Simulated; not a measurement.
## N on V(110): change of the work function

Aim: the work function of V(110) at several coverages of N (top site), and the dipole that each adsorbate carries.

Method: plane-wave DFT, LDA, built-in PAW, in the first sound run; inputs show where later runs differ.

### Step 1. The starting structure

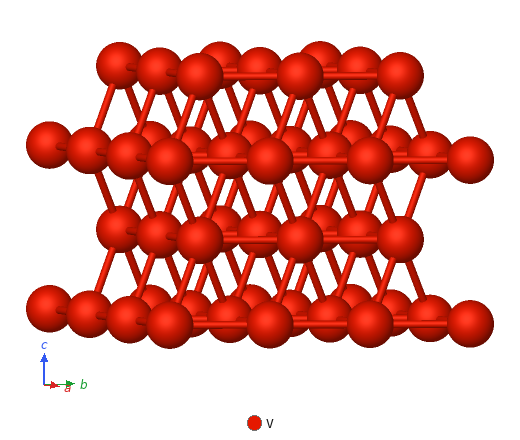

The starting structure, seen from the side, with the c axis up (vanadium red). 3×3×1 cells are drawn. Some periodic images of atoms are drawn too.

The cell holds 4 atoms: 4 V. Cell: a = 2.615 Å, b = 2.615 Å, c = 24.406 Å, α = 90.0°, β = 90.0°, γ = 70.5°. Vacuum lies along c.

### Step 2. The clean slab

The bare slab comes first, as the zero from which every change is counted. The two lowest layers are held at bulk places and the upper ones relax. The dipole correction removes the false field that a one-sided slab makes across the periodic vacuum, so each face gets a flat vacuum level of its own.

input.yaml

```yaml
crystal:
  lattice:
    - [2.1354624792, -1.51, 0.0]
    - [2.1354624792, 1.51, 0.0]
    - [0.0, 0.0, 24.4063874376]
  atoms:
    - { symbol: V, position: [0.0, 0.0, 0.368755926] }
    - { symbol: V, position: [0.5, 0.5, 0.4562519753] }
    - { symbol: V, position: [0.0, 0.0, 0.5437480247] }
    - { symbol: V, position: [0.5, 0.5, 0.631244074] }
kpoints:
  mp_grid: { grid: [12, 12, 1] }
hamiltonian:
  xc: lda
scf:
  occupations: { method: fermi_dirac, width: 0.1 }
  convergence: { dr2_threshold: 1.0e-08 }
efield:
  axis: 3
  dipole_correction: true
  ramp_position: 0.97
  ramp_width: 0.06
relax:
  f_tol: 0.02
  max_steps: 60
  constraints: [{ sites: [0, 1] }]
output:
  write_potential: true
  write_density: true
  volumetric_format: npy
```

Started as:

```console
$ dft run input.yaml --threads 4 --pin off --max-ram 12288MiB --backend cpu --events-out ev --progress --plain --runs-dir out
```

Numbers of over 12 decimals in the logs are rounded to 6 here.

Output:

```text
Engine: dft, aarch64-unknown-linux-gnu
Pseudopotentials: kind: paw
Pseudopotential: V, paw, valence charge 13, recommended cutoff 420 eV (normal), V.paw
Functional definition: SPW92
  exchange = slater_x
  correlation = pw_c
Crystal: 4 atoms, lattice volume = 157.399 Å³
Basis set: ecut = 420 eV, 3051 PW (Γ)
Bands: 32, of which v1, the nominal top of the filled ones, is band 26 counted from 1 (25 counted from 0)
Symmetry: 4 space group operations
k-points: 43 of 144
Non-local potential: V, projectors of the file, l = 0: 3, l = 1: 2, l = 2: 3, l = 3: 1
PAW form: soft (Blöchl's): semilocal exchange-correlation on the pseudo side does not see the compensation charge
PAW frozen core: V, regenerated for the run's functional, and the local potential with it (the file was generated under x = pbe(κ = 0.804, μ = 0.219515), c = pbe(β = 0.066725))
PAW one-centre angular grid: V, 590 points (default); XC on 64 Gauss nodes
Initial density: superposition of atomic densities (neutral atoms: chi_scale 0, normalization atom), corrected by the library's trained network
Initial wavefunctions: pseudopotential atomic-orbital guess
Functional: x = slater, c = lda
SCF iter   1: F=—  HF=-11439.289264 eV  |F-HF|=—  |Δ(HF+E_count)|=         —  Δρ=6.43e-3  dr2=3.53e-1  ethr=1.77e-3  p=0.000 e·Å  D=3.95e-14 V/Å  ΔV_dip=-0.00 eV  dr2_dipole=4.55e-7  V_vac-E_F(+/−)=5.11/5.11 eV  ⟨swp⟩=7.9  Hψ=6470  notcnv=0
efield: sawtooth ramp at fractional position 0.9700 (set: `efield.ramp_position`, or a place that a band, a saddle search or an elastic batch's reference lends), width 0.0600; the density the first Hamiltonian is built on has a dipole p = 0.000 e·Å; the dipole correction subtracts the counter field D = 3.95e-14 V/Å, which shifts the + side's vacuum level by -0.00 eV against the − side's; the planar-averaged density in the ramp window peaks in size at 3.1e-5 e/Å³
preconditioner: auto → LDOS  [metal: Δε(μ)=0.007 eV  Ē_g=2.710 eV  σ=0.100 eV  W_gap=0.02  n_scr=16 (ndim 8)  ℏωp=13.2 eV  f_vac=0.577  D(μ)=7.12/eV (n_scr^D=66)  β→1.0]
SCF iter   2: F=—  HF=-11439.282565 eV  |F-HF|=—  |Δ(HF+E_count)|=   6.70e-3  Δρ=4.40e-3  dr2=4.87e-2  ethr=6.78e-4  p=-0.000 e·Å  D=-2.18e-5 V/Å  ΔV_dip=0.00 eV  dr2_dipole=1.60e-9  V_vac-E_F(+/−)=4.99/4.99 eV  ⟨swp⟩=2.4  Hψ=2305  notcnv=0
SCF iter   3: F=—  HF=-11439.274102 eV  |F-HF|=—  |Δ(HF+E_count)|=   8.46e-3  Δρ=1.98e-3  dr2=8.45e-3  ethr=9.37e-5  p=-0.000 e·Å  D=-6.88e-5 V/Å  ΔV_dip=0.00 eV  dr2_dipole=3.39e-11  V_vac-E_F(+/−)=5.02/5.02 eV  ⟨swp⟩=3.1  Hψ=2901  notcnv=0
SCF iter   4: F=—  HF=-11439.272394 eV  |F-HF|=—  |Δ(HF+E_count)|=   1.71e-3  Δρ=2.77e-4  dr2=1.41e-4  ethr=1.62e-5  p=-0.000 e·Å  D=-1.60e-5 V/Å  ΔV_dip=0.00 eV  dr2_dipole=6.13e-7  V_vac-E_F(+/−)=5.01/5.01 eV  ⟨swp⟩=2.4  Hψ=2092  notcnv=0
SCF iter   5: F=—  HF=-11439.272471 eV  |F-HF|=—  |Δ(HF+E_count)|=   7.76e-5  Δρ=1.17e-4  dr2=2.23e-5  ethr=2.70e-7  p=-0.000 e·Å  D=-1.03e-5 V/Å  ΔV_dip=0.00 eV  dr2_dipole=5.17e-7  V_vac-E_F(+/−)=5.00/5.00 eV  ⟨swp⟩=2.5  Hψ=2504  notcnv=0
SCF iter   6: F=—  HF=-11439.272476 eV  |F-HF|=—  |Δ(HF+E_count)|=   4.85e-6  Δρ=4.07e-5  dr2=2.55e-6  ethr=4.28e-8  p=-0.000 e·Å  D=-5.89e-8 V/Å  ΔV_dip=0.00 eV  dr2_dipole=4.46e-8  V_vac-E_F(+/−)=5.00/5.00 eV  ⟨swp⟩=2.7  Hψ=2505  notcnv=0
SCF iter   7: F=—  HF=-11439.272475 eV  |F-HF|=—  |Δ(HF+E_count)|=   1.46e-6  Δρ=1.14e-5  dr2=2.80e-7  ethr=4.90e-9  p=0.000 e·Å  D=6.38e-7 V/Å  ΔV_dip=-0.00 eV  dr2_dipole=5.93e-10  V_vac-E_F(+/−)=5.00/5.00 eV  ⟨swp⟩=2.7  Hψ=2350  notcnv=0
SCF iter   8: F=—  HF=-11439.272475 eV  |F-HF|=—  |Δ(HF+E_count)|=   2.21e-7  Δρ=4.51e-6  dr2=9.16e-8  ethr=5.39e-10  p=0.000 e·Å  D=3.33e-7 V/Å  ΔV_dip=-0.00 eV  dr2_dipole=2.38e-12  V_vac-E_F(+/−)=5.00/5.00 eV  ⟨swp⟩=2.0  Hψ=1703  notcnv=0
SCF iter   9: F=—  HF=-11439.272475 eV  |F-HF|=—  |Δ(HF+E_count)|=   4.18e-8  Δρ=2.52e-6  dr2=1.70e-8  ethr=1.76e-10  p=0.000 e·Å  D=5.65e-7 V/Å  ΔV_dip=-0.00 eV  dr2_dipole=4.38e-10  V_vac-E_F(+/−)=5.00/5.00 eV  ⟨swp⟩=2.0  Hψ=1640  notcnv=0
SCF iter  10: F=-11439.272475 eV  HF=-11439.272475 eV  |F-HF|=2.96e-9  |Δ(HF+E_count)|=   3.25e-9  Δρ=1.24e-6  dr2=3.71e-9  ethr=1.92e-11  p=0.000 e·Å  D=1.64e-7 V/Å  ΔV_dip=-0.00 eV  dr2_dipole=5.35e-12  V_vac-E_F(+/−)=5.00/5.00 eV  ⟨swp⟩=9.2  Hψ=8597  notcnv=0
SCF 1 converged in 10 iterations: F = -11439.272475 eV  dr2 = 3.71e-9
  greatest PAW one-centre occupation: 1.000 electrons in one spin orbital (limit 2), on the V atom at site 2 (counted from 0), in its partial waves of l = 0
relax step   1: F+E_penalty+E_count = -11439.27247513 eV  Δ(F+E_penalty+E_count) = +0.000e0 eV  max|allowed force component| = 1.057e0 eV/Å  Δτ_max = 0.0000 Å  (10 SCF iters, accepted)
Initial density: handed on by an earlier stage of this run
Initial wavefunctions: those handed on with the density
SCF iter   1: F=—  HF=-11439.633063 eV  |F-HF|=—  |Δ(HF+E_count)|=         —  Δρ=2.59e-2  dr2=6.77e0  ethr=3.10e-3  p=-0.000 e·Å  D=-8.78e-7 V/Å  ΔV_dip=0.00 eV  dr2_dipole=6.95e-1  V_vac-E_F(+/−)=5.04/5.04 eV  ⟨swp⟩=4.6  Hψ=4067  notcnv=0
efield: sawtooth ramp at fractional position 0.9700 (set: `efield.ramp_position`, or a place that a band, a saddle search or an elastic batch's reference lends), width 0.0600; the density the first Hamiltonian is built on has a dipole p = -0.000 e·Å; the dipole correction subtracts the counter field D = -8.78e-7 V/Å, which shifts the + side's vacuum level by +0.00 eV against the − side's; the planar-averaged density in the ramp window peaks in size at 4.4e-6 e/Å³
preconditioner: auto → LDOS  [metal: Δε(μ)=0.023 eV  Ē_g=2.835 eV  σ=0.100 eV  W_gap=0.06  n_scr=16 (ndim 8)  ℏωp=13.2 eV  f_vac=0.585  D(μ)=6.45/eV (n_scr^D=48)  β→1.0]
SCF iter   2: F=—  HF=-11439.497005 eV  |F-HF|=—  |Δ(HF+E_count)|=   1.36e-1  Δρ=1.07e-2  dr2=1.01e0  ethr=3.10e-3  p=0.013 e·Å  D=1.45e-2 V/Å  ΔV_dip=-0.35 eV  dr2_dipole=1.56e-2  V_vac-E_F(+/−)=4.61/4.96 eV  ⟨swp⟩=2.1  Hψ=2312  notcnv=0
SCF iter   3: F=—  HF=-11439.442378 eV  |F-HF|=—  |Δ(HF+E_count)|=   5.46e-2  Δρ=3.31e-3  dr2=7.28e-2  ethr=1.93e-3  p=0.003 e·Å  D=3.69e-3 V/Å  ΔV_dip=-0.09 eV  dr2_dipole=9.66e-3  V_vac-E_F(+/−)=4.92/5.01 eV  ⟨swp⟩=2.2  Hψ=2064  notcnv=0
SCF iter   4: F=—  HF=-11439.432926 eV  |F-HF|=—  |Δ(HF+E_count)|=   9.45e-3  Δρ=1.10e-3  dr2=2.49e-3  ethr=1.40e-4  p=0.004 e·Å  D=4.90e-3 V/Å  ΔV_dip=-0.12 eV  dr2_dipole=3.50e-5  V_vac-E_F(+/−)=4.89/5.01 eV  ⟨swp⟩=3.2  Hψ=2798  notcnv=0
[...]
SCF iter   6: F=—  HF=-11439.502465 eV  |F-HF|=—  |Δ(HF+E_count)|=   4.48e-5  Δρ=9.04e-5  dr2=2.17e-5  ethr=3.60e-7  p=0.007 e·Å  D=7.56e-3 V/Å  ΔV_dip=-0.18 eV  dr2_dipole=7.80e-8  V_vac-E_F(+/−)=4.83/5.01 eV  ⟨swp⟩=2.1  Hψ=1816  notcnv=0
SCF iter   7: F=—  HF=-11439.502476 eV  |F-HF|=—  |Δ(HF+E_count)|=   1.17e-5  Δρ=3.71e-5  dr2=4.40e-6  ethr=4.17e-8  p=0.006 e·Å  D=7.24e-3 V/Å  ΔV_dip=-0.18 eV  dr2_dipole=4.30e-7  V_vac-E_F(+/−)=4.84/5.01 eV  ⟨swp⟩=2.0  Hψ=1881  notcnv=0
SCF iter   8: F=—  HF=-11439.502467 eV  |F-HF|=—  |Δ(HF+E_count)|=   9.68e-6  Δρ=2.04e-5  dr2=1.01e-6  ethr=8.46e-9  p=0.006 e·Å  D=7.16e-3 V/Å  ΔV_dip=-0.17 eV  dr2_dipole=6.93e-9  V_vac-E_F(+/−)=4.84/5.01 eV  ⟨swp⟩=2.2  Hψ=1907  notcnv=0
SCF iter   9: F=—  HF=-11439.502467 eV  |F-HF|=—  |Δ(HF+E_count)|=   2.34e-7  Δρ=3.27e-6  dr2=6.60e-8  ethr=1.94e-9  p=0.006 e·Å  D=7.13e-3 V/Å  ΔV_dip=-0.17 eV  dr2_dipole=9.43e-9  V_vac-E_F(+/−)=4.84/5.01 eV  ⟨swp⟩=2.1  Hψ=1783  notcnv=0
SCF iter  10: F=-11439.502467 eV  HF=-11439.502467 eV  |F-HF|=3.19e-9  |Δ(HF+E_count)|=   6.11e-8  Δρ=1.18e-6  dr2=4.09e-9  ethr=1.92e-11  p=0.006 e·Å  D=7.11e-3 V/Å  ΔV_dip=-0.17 eV  dr2_dipole=1.45e-12  V_vac-E_F(+/−)=4.84/5.01 eV  ⟨swp⟩=9.8  Hψ=9165  notcnv=0
SCF 3 converged in 10 iterations: F = -11439.502467 eV  dr2 = 4.09e-9
relax step   3: F+E_penalty+E_count = -11439.50246696 eV  Δ(F+E_penalty+E_count) = -6.989e-2 eV  max|allowed force component| = 1.688e-1 eV/Å  Δτ_max = 0.1960 Å  (10 SCF iters, accepted)
[...]
relax step   4: F+E_penalty+E_count = -11439.50531439 eV  Δ(F+E_penalty+E_count) = -2.847e-3 eV  max|allowed force component| = 9.820e-2 eV/Å  Δτ_max = 0.0561 Å  (9 SCF iters, accepted)
SCF iter   1: F=—  HF=-11439.509089 eV  |F-HF|=—  |Δ(HF+E_count)|=         —  Δρ=3.71e-3  dr2=1.78e-1  ethr=3.01e-3  p=0.006 e·Å  D=6.58e-3 V/Å  ΔV_dip=-0.16 eV  dr2_dipole=3.33e-2  V_vac-E_F(+/−)=4.86/5.02 eV  ⟨swp⟩=1.8  Hψ=2129  notcnv=0
efield: sawtooth ramp at fractional position 0.9700 (set: `efield.ramp_position`, or a place that a band, a saddle search or an elastic batch's reference lends), width 0.0600; the density the first Hamiltonian is built on has a dipole p = 0.006 e·Å; the dipole correction subtracts the counter field D = 6.58e-3 V/Å, which shifts the + side's vacuum level by -0.16 eV against the − side's; the planar-averaged density in the ramp window peaks in size at 4.9e-6 e/Å³
preconditioner: auto → LDOS  [metal: Δε(μ)=0.013 eV  Ē_g=2.863 eV  σ=0.100 eV  W_gap=0.03  n_scr=16 (ndim 8)  ℏωp=13.2 eV  f_vac=0.591  D(μ)=6.51/eV (n_scr^D=48)  β→1.0]
SCF iter   2: F=—  HF=-11439.506342 eV  |F-HF|=—  |Δ(HF+E_count)|=   2.75e-3  Δρ=9.43e-4  dr2=4.21e-3  ethr=3.42e-4  p=0.006 e·Å  D=6.53e-3 V/Å  ΔV_dip=-0.16 eV  dr2_dipole=3.60e-4  V_vac-E_F(+/−)=4.86/5.02 eV  ⟨swp⟩=1.1  Hψ=1724  notcnv=0
SCF iter   3: F=—  HF=-11439.506223 eV  |F-HF|=—  |Δ(HF+E_count)|=   1.19e-4  Δρ=6.17e-4  dr2=1.46e-3  ethr=8.09e-6  p=0.006 e·Å  D=6.59e-3 V/Å  ΔV_dip=-0.16 eV  dr2_dipole=2.94e-5  V_vac-E_F(+/−)=4.86/5.02 eV  ⟨swp⟩=3.0  Hψ=2551  notcnv=0
SCF iter   4: F=—  HF=-11439.505996 eV  |F-HF|=—  |Δ(HF+E_count)|=   2.27e-4  Δρ=8.07e-5  dr2=2.36e-5  ethr=2.80e-6  p=0.006 e·Å  D=6.72e-3 V/Å  ΔV_dip=-0.16 eV  dr2_dipole=1.45e-6  V_vac-E_F(+/−)=4.85/5.02 eV  ⟨swp⟩=2.1  Hψ=1970  notcnv=0
SCF iter   5: F=—  HF=-11439.505997 eV  |F-HF|=—  |Δ(HF+E_count)|=   5.83e-7  Δρ=2.35e-5  dr2=1.64e-6  ethr=4.54e-8  p=0.006 e·Å  D=6.75e-3 V/Å  ΔV_dip=-0.16 eV  dr2_dipole=3.50e-8  V_vac-E_F(+/−)=4.85/5.02 eV  ⟨swp⟩=2.9  Hψ=2386  notcnv=0
SCF iter   6: F=—  HF=-11439.505995 eV  |F-HF|=—  |Δ(HF+E_count)|=   2.19e-6  Δρ=9.54e-6  dr2=2.64e-7  ethr=3.16e-9  p=0.006 e·Å  D=6.79e-3 V/Å  ΔV_dip=-0.17 eV  dr2_dipole=3.09e-9  V_vac-E_F(+/−)=4.85/5.02 eV  ⟨swp⟩=2.1  Hψ=1870  notcnv=0
SCF iter   7: F=—  HF=-11439.505995 eV  |F-HF|=—  |Δ(HF+E_count)|=   1.94e-7  Δρ=3.64e-6  dr2=4.43e-8  ethr=5.07e-10  p=0.006 e·Å  D=6.82e-3 V/Å  ΔV_dip=-0.17 eV  dr2_dipole=1.37e-8  V_vac-E_F(+/−)=4.85/5.02 eV  ⟨swp⟩=2.2  Hψ=1865  notcnv=0
SCF iter   8: F=-11439.505995 eV  HF=-11439.505995 eV  |F-HF|=4.34e-9  |Δ(HF+E_count)|=   2.70e-9  Δρ=1.00e-6  dr2=4.27e-9  ethr=1.92e-11  p=0.006 e·Å  D=6.83e-3 V/Å  ΔV_dip=-0.17 eV  dr2_dipole=2.97e-10  V_vac-E_F(+/−)=4.85/5.02 eV  ⟨swp⟩=9.9  Hψ=9013  notcnv=0
SCF 5 converged in 8 iterations: F = -11439.505995 eV  dr2 = 4.27e-9
relax step   5: F+E_penalty+E_count = -11439.50599480 eV  Δ(F+E_penalty+E_count) = -6.804e-4 eV  max|allowed force component| = 2.321e-3 eV/Å  Δτ_max = 0.0158 Å  (8 SCF iters, accepted)
NSCF: frozen V_eff on 43 k-points
the search or the solves at the SCF's close seem to have found levels that the self-consistency loop had missed (the run counts 1). By its estimate they hold 1.89e-11 electrons. The energies and the density leave them out; if the run goes on with those levels, later outputs use occupations computed again with them
WARN: The output density's exchange-correlation potential varies sharply where the density is thin. Do not read a vacuum level from v_tot or v_xc, or from such a field of the output density. On a cell that repeats whose density bears no net charge and no dipole along the vacuum's axis use v_es (v_loc + v_h of the components); under efield.dipole_correction with no amplitude use v_es + v_field, which holds any externa [...]
SCF converged after 8 iterations
Free energy (F): -11439.505995 eV
Harris-Foulkes:  -11439.505995 eV  (|F-HF|=4.34e-9)
Internal energy: -11439.294344 eV  (E = F + TS)
E sigma→0 (E₀):  -11439.400169 eV
Entropy (-TS):   -0.211651 eV (-52.913 meV/atom)
Fermi energy:    2.475216 eV
Dipole field:    D = 0.006858 V/Å  (p = 0.005965 e·Å, saw-weighted, corrected)
Work function:   Φ+ = 4.8518 eV   Φ− = 5.0192 eV
Levels:          The Fermi level and band energies are counted from a zero that moves with the ramp; work functions are not
--- Per-component energies (eV) ---
  E_band       = -1300.579087
  E_kinetic    = 1343.641609
  E_local      = -74867.651085  (includes V_loc(G=0)·N_el)
  E_nonlocal   = -159.074979
  E_hartree    = 36918.132075
  E_xc         = -514.840791
  E_vxc        = -656.263758  (∫ρ·V_xc dr)
  E_paw        = -4248.297394  (= ΣΔE_a)
  E_vpaw       = -797.531853  (= ΣTr[D̂ρ^β])
  E_aug_tail   = 0.000981  (compensation charges beyond the density's cutoff)
  E_efield     = 0.000020  (sawtooth field / dipole correction)
  E_vefield    = 0.051585  (∫n·V_field dr)
  E_ewald      = 30087.410621
  E_core_change = 1.384599  (= ΣΔE_core)
  E_smearing   = -0.211651  (= −TS)
  E_closure    = 0.000000  (closes the sum)
  Σ components = -11439.505995   (vs F -11439.505995, Δ=0.00e0)
--- Forces (eV/Å), atoms counted from 1 ---
  atom   1  V      0.00000000     0.00000000     1.04593251
  atom   2  V     -0.00000000     0.00000000    -1.04770628
  atom   3  V      0.00000000     0.00000000     0.00232057
  atom   4  V     -0.00000000     0.00000000    -0.00046768
  max |Σ_I F_I| component: 7.91e-5 eV/Å
--- Band table (eV; the first three rows and the last of 43) ---
  k-point 0: bands = [... 22 lower, 2.0497, 2.2049, 2.2533, 2.5712, 2.7714, 2.8976, 3.1161, 3.7198, ... 2 higher]
  k-point 1: bands = [... 22 lower, 1.9866, 2.1736, 2.2109, 2.5914, 2.7940, 2.8696, 2.9884, 3.8335, ... 2 higher]
  k-point 2: bands = [... 22 lower, 1.8548, 2.0438, 2.1474, 2.2969, 2.5222, 3.0808, 3.2201, 3.2860, ... 2 higher]
  k-point 42: bands = [... 22 lower, 1.1403, 1.7168, 2.4248, 3.7415, 3.9821, 4.0417, 4.4176, 4.9339, ... 2 higher]
--- Relaxed structure (5 steps of the walk, 5 accepted, 0 SCFs on fresh bases) ---
  F+E_penalty+E_count = -11439.50599480 eV   max|allowed force component| = 2.321e-3 eV/Å
  atoms:
    - { symbol: V, position: [0.0, 0.0, 0.368756] }
    - { symbol: V, position: [0.500000, 0.500000, 0.4562519753] }
    - { symbol: V, position: [-5.813680157731371e-18, -5.813680157731371e-18, 0.537639] }
    - { symbol: V, position: [0.500000, 0.500000, 0.613663] }
```

Elapsed: 31 s, on 4 threads of Arm Neoverse V1, shared host; peak memory 0.49 GiB; 2 min of CPU time.

This run has no spin polarisation, although V can carry a moment.

Step by step:

| step | energy less that of the first step (eV) | largest force component (eV/Å) |
| --- | --- | --- |
| 1 | 0.0000 | 1.0568 |
| 2 | -0.1601 | 0.6814 |
| 3 | -0.2300 | 0.1688 |
| 4 | -0.2328 | 0.0982 |
| 5 | -0.2335 | 0.0023 |

The run keeps the 4 symmetry operations that it works with, so distortions that break them were not tested.

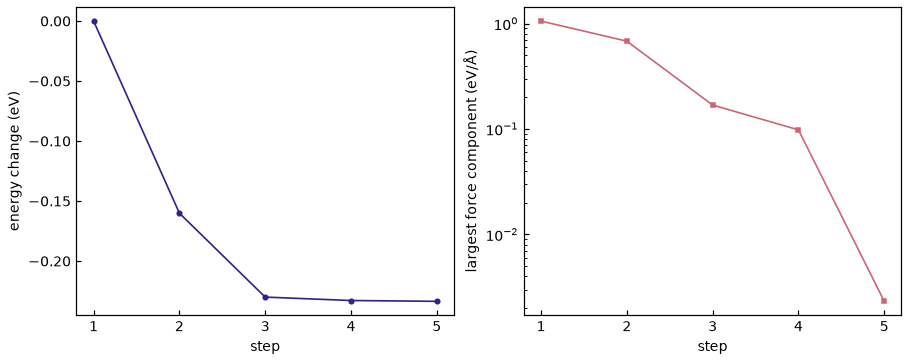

Energy and largest force along the relaxation.

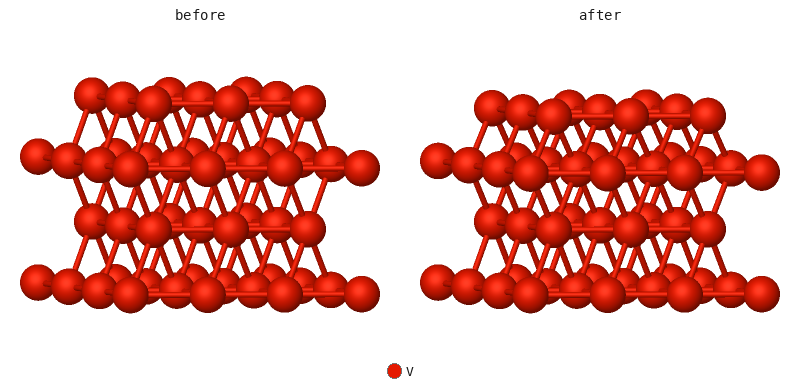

Before and after, at one scale.

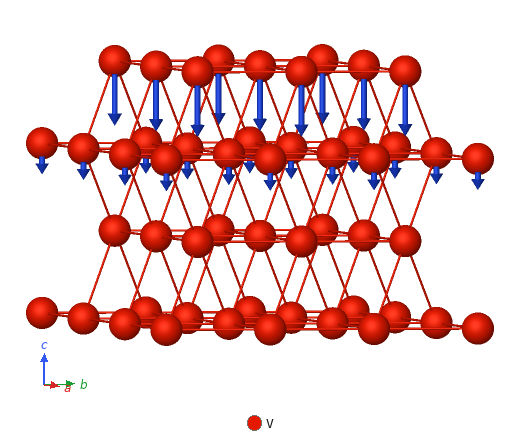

Displacements in the relaxation, exaggerated; the longest in the cell stands for 0.43 Å. 3×3×1 cells are drawn. Some periodic images of atoms are drawn too.

The atoms that moved most (Å):

| atom | dx | dy | dz | length |
| --- | --- | --- | --- | --- |
| V4 | 0.000 | 0.000 | -0.429 | 0.429 |
| V3 | 0.000 | 0.000 | -0.149 | 0.149 |

This step gave:

```
energy at zero smearing        : -11439.4002 eV
work function, upper face      : 4.852 eV
work function, lower face      : 5.019 eV
dipole along the normal        : 0.005965 e·Å
step between the vacuum levels : -0.1674 eV
```

Running mean over 2.135 Å of the planar mean; the ramp of the sawtooth is left out. Table of electron's electrostatic potential energy less the Fermi level by z:

| z (Å) | electron's electrostatic potential energy less the Fermi level (eV) |
| --- | --- |
| 4 | 5.02 |
| 6 | 4.89 |
| 8 | -2.78 |
| 10 | -7.54 |
| 12 | -8.60 |
| 14 | -9.59 |
| 16 | -2.67 |
| 18 | 4.73 |
| 20 | 4.85 |

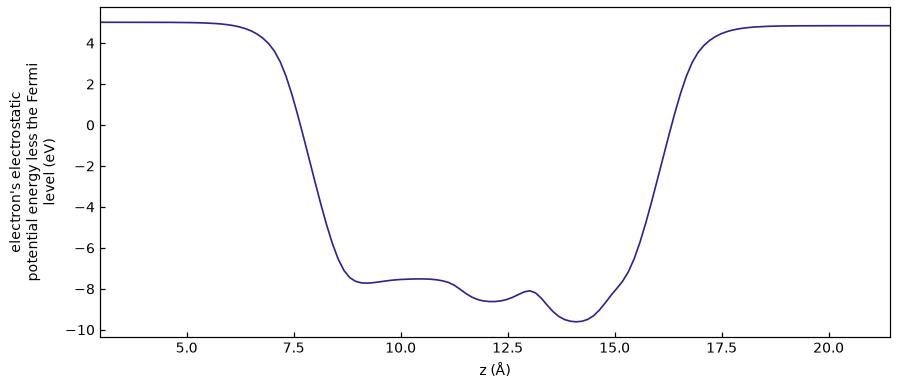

Electron's electrostatic potential energy less the Fermi level, plotted against z.

The relaxation took 5 steps and lowered the energy by 0.23 eV; the largest force on the free atoms ends at 0.0023 eV/Å.

The work function of the upper face is 4.85 eV.

(Continued in part 2 of 5.)

[Logs are printed without paths, hosts, clocks, repeated set-up lines and the standing remarks that a program may print on its own settings, such as how far it seeks lower states.]

[Hosts, paths, dates, database ids (printed as entryN), source tags and the programs' standing remarks are cut or masked in the printed files.]

[Maps of the electrostatic potential energy from the program leave out the sawtooth potential of an applied field or a dipole correction, so their vacuum need not be flat; planar profiles and work functions include it.]
